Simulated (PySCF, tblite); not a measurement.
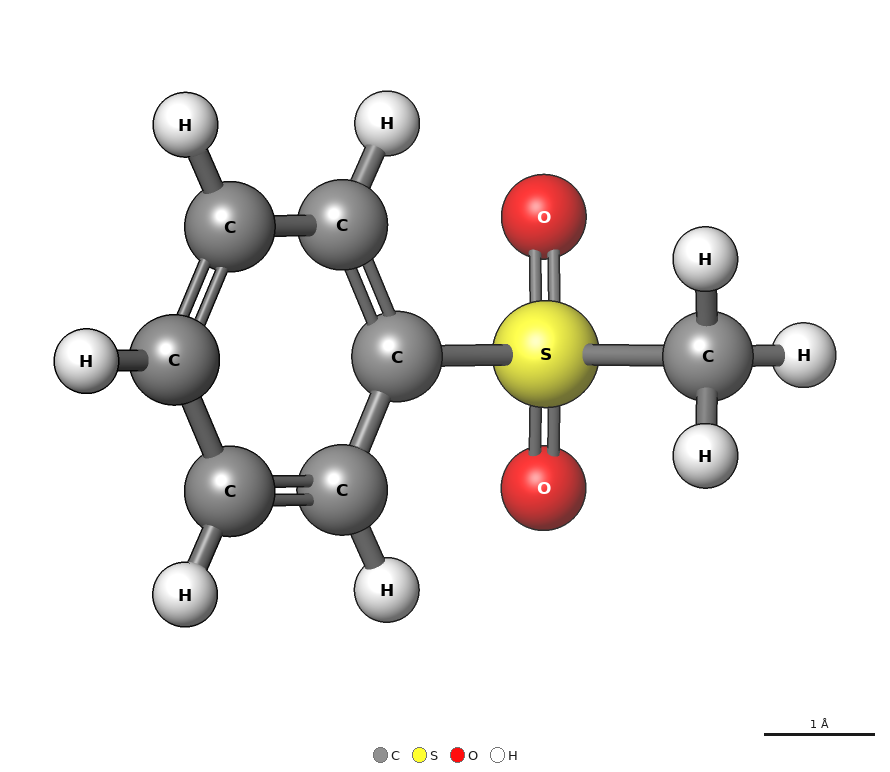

A ball-and-stick model of a molecule. Double and triple bonds are drawn as two and three sticks.

The computed structure is the end point of a GFN2-xTB optimisation. A GFN2-xTB frequency run at this geometry shows a minimum.

Question: What is the molecular formula?

Answer: C₇H₈O₂S, 18 atoms: 7 carbon, 8 hydrogen, 2 oxygen and 1 sulfur.

Question: Describe its rings.

Answer: Independent rings (smallest set): 1 of 6 members, 1 of them aromatic.

Question: Count the bonded pairs by element.

Answer: 8 C–H, 6 C–C, 2 C–S, 2 O–S.

Question: Give the symmetry (Schoenflies symbol).

Answer: Cs.

More results for the same structure follow; atom numbers are the same in all pictures, views and colours differ.

### Electronic properties

A GFN2-xTB frequency run at this geometry shows a minimum. Properties computed with PBE0/pcSseg-1, gas phase (PySCF 2.14.0).

Predict the main results.

- dipole moment: 5.16 D
- HOMO energy (Kohn–Sham orbital): −8.06 eV
- LUMO energy (Kohn–Sham orbital): −1.29 eV
- HOMO–LUMO gap: 6.77 eV

### Charges

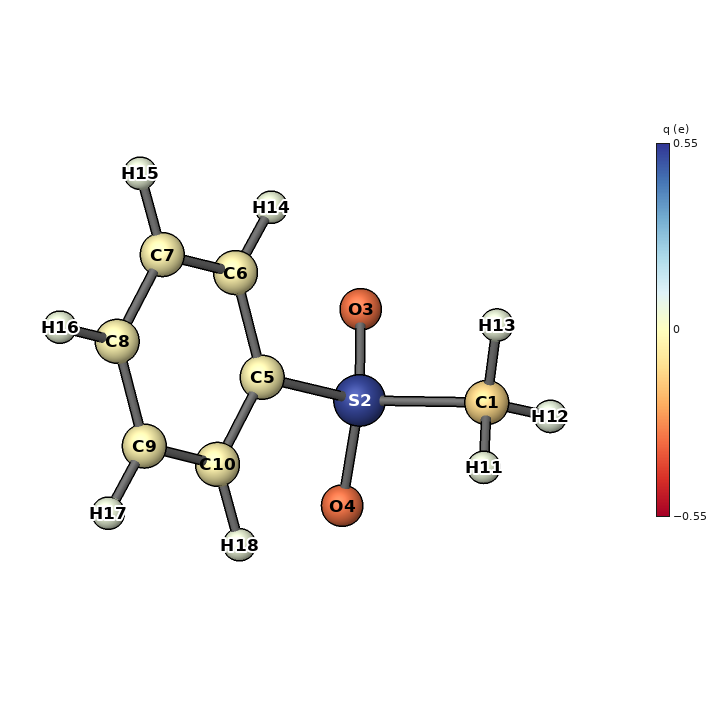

Atoms are coloured by their Hirshfeld charges. A GFN2-xTB frequency run at this geometry shows a minimum. Method: PBE0/pcSseg-1, gas phase (PySCF 2.14.0).

List the Hirshfeld charges.

```
atom  value (e)
  C1      −0.12
  S2       0.52
  O3      −0.32
  O4      −0.32
  C5      −0.03
  C6      −0.04
  C7      −0.04
  C8      −0.03
  C9      −0.04
 C10      −0.04
 H11       0.06
 H12       0.07
 H13       0.06
 H14       0.05
 H15       0.06
 H16       0.06
 H17       0.06
 H18       0.05
```

### Quadrupole coupling

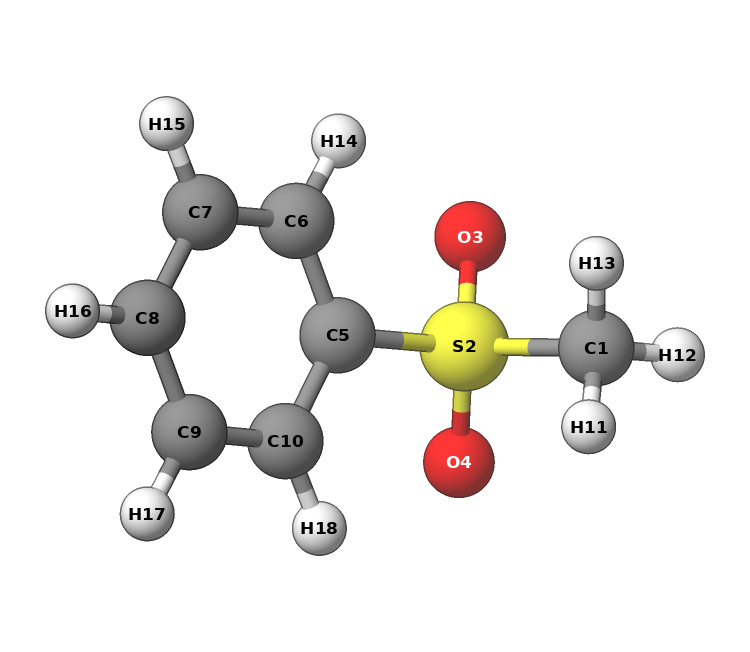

A GFN2-xTB frequency run at this geometry shows a minimum. Electric field gradients from the ground-state density, PBE0/pcSseg-1 (PySCF 2.14.0), non-relativistic apart from any core potentials.

Give the largest field-gradient component, the quadrupole coupling constant and the asymmetry for 33S at S2 (Q = −67.81 mb), 17O at O3 (Q = −25.6 mb), 2H at H11 (Q = 2.86 mb), 2H at H12 (Q = 2.86 mb), 2H at H14 (Q = 2.86 mb), 2H at H15 (Q = 2.86 mb).

```
atom  V_zz (a.u.)  e²qQ/h (MHz)     η
  S2       −0.192          3.05  0.09
  O3        1.352         −8.13  0.12
 H11        0.320         0.215  0.04
 H12        0.319         0.214  0.04
 H14        0.322         0.216  0.06
 H15        0.327         0.220  0.06
```

### Ring current

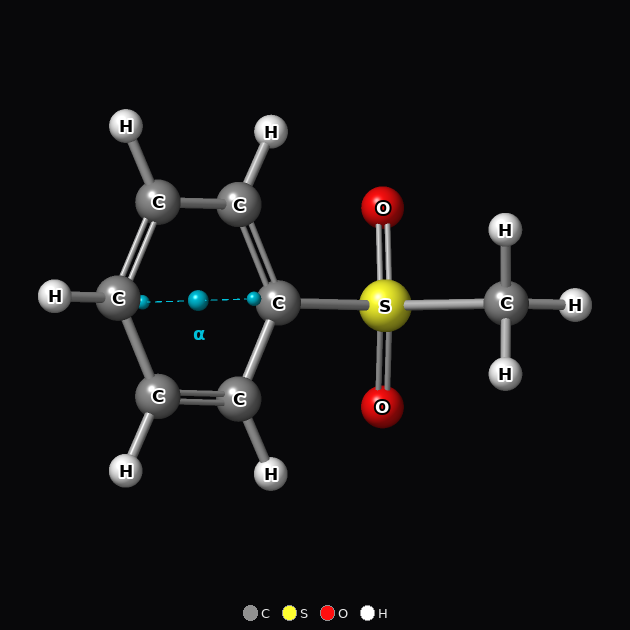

The small points mark where nucleus-independent chemical shifts (NICS) were computed: at the centre of each lettered ring and 1 Å above and below it. A GFN2-xTB frequency run at this geometry shows a minimum. Method: GIAO PBE0/pcSseg-1 NMR shielding, non-relativistic, gas phase (PySCF 2.14.0).

Give NICS(0), NICS(1) and the out-of-plane component NICS(1)zz for each ring (means of the two sides).

```
ring  members  NICS(0)  NICS(1)  NICS(1)zz
   α       C6     −9.4    −11.8      −29.3
```

Values in ppm.

Question: What do the values say about the ring currents?

Answer: Ring α: diatropic, as in an aromatic ring. NICS is one index among several.

Timing: one of the runs behind this, the PBE0/pcSseg-1 NMR shielding run (18 atoms in its input), took 37 s of wall time on one thread (processor not recorded).
